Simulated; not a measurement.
**CH3BrFIn (SMILES [CH3][In]([F])[Br]): density, localisation and related maps**

The calculation's input:

```
basis:
  gaussian:
    orbitals: def2-TZVPD
crystal:
  periodic: [false, false, false]
  atoms:
    - {symbol: C, position_ang: [-0.683758, -0.031550, -0.203773]}
    - {symbol: Br, position_ang: [3.157043, 0.709791, -1.726266]}
    - {symbol: F, position_ang: [1.921038, 1.658759, 1.604682]}
    - {symbol: In, position_ang: [1.315209, 0.759713, -0.039292]}
    - {symbol: H, position_ang: [-1.029386, 0.081537, -1.239325]}
    - {symbol: H, position_ang: [-0.650095, -1.096280, 0.066025]}
    - {symbol: H, position_ang: [-1.335249, 0.514807, 0.490469]}
output: {forces: true, orbitals: {seedname: orbitals}}
hamiltonian:
  xc: pbe0
```

Command:

```sh
dft run input.yaml --threads 2 --pin off --max-ram 4350MiB --events-out events.jsonl --progress --plain --runs-dir runs
```

Geometry: B3LYP-D3(BJ)/def2-SVP; core potentials replace the inner electrons of In.

Level of theory: isolated molecule in a Gaussian basis; Kohn-Sham density functional theory, functional PBE0.

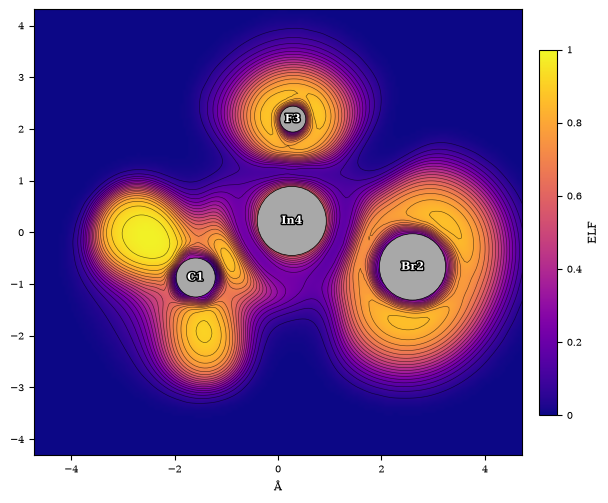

Figure 1. ELF on the plane of atoms Br2, In4 and F3. Grey discs cover the atomic cores.

> Interpret the plot.

- Atoms in the plane: C, Br, F and In.
- In–F (1.97 Å): the ELF peaks at about 0.80 in the valence shell of F, 0.5 Å from its nucleus, and drops to about 0.15 between the two atoms.
- C–In (2.16 Å): the ELF peaks at about 0.85 in the valence shell of C, 0.7 Å from its nucleus, and drops to about 0.20 between the two atoms.
- In–Br (2.50 Å): the ELF peaks at about 0.75 in the valence shell of Br, 1.0 Å from its nucleus, and drops to about 0.15 between the two atoms.
- The ELF also peaks beside Br2 and F3, away from the bonds: lone-pair regions.

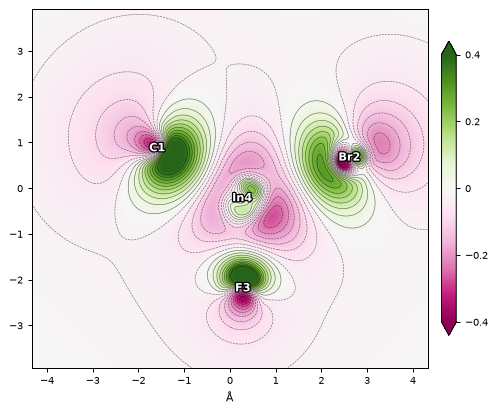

Figure 2. One frontier orbital on the plane of atoms C1, In4 and F3 (values in Å⁻³ᐟ²; the overall sign is arbitrary).

> Which orbital is it: HOMO or LUMO?

The LUMO, at −2.03 eV. Its weight (Hirshfeld) is mainly on In4 (about 45 %), Br2 (about 20 %), C1 (about 15 %) and F3 (about 10 %).

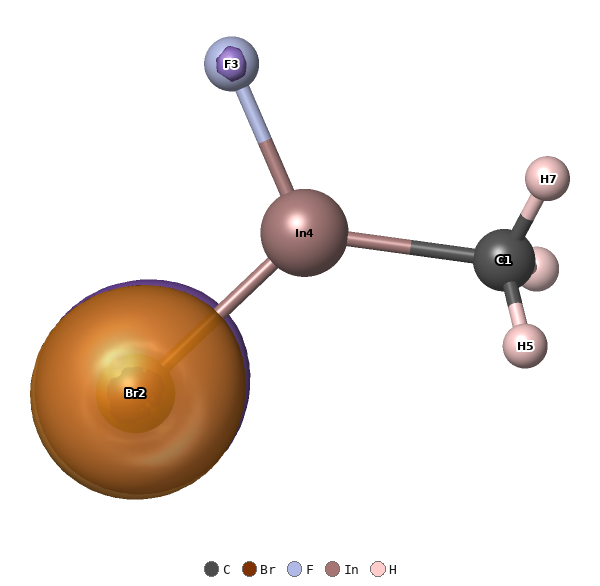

Figure 3. The HOMO−1 at ±0.15 Å⁻³ᐟ² (orange and purple are the two phases), seen at a tilt.

> What is the character of this orbital?

By Hirshfeld shares it lies mainly on Br2 (about 90 %) and In4 (about 10 %); largely a lone pair of Br2. Its energy is −8.51 eV.

Cost: the run behind this (7 atoms in its input) took 9.9 s on 2 threads of Intel Xeon at 2.7 GHz. The host was shared, and the program was a development build.
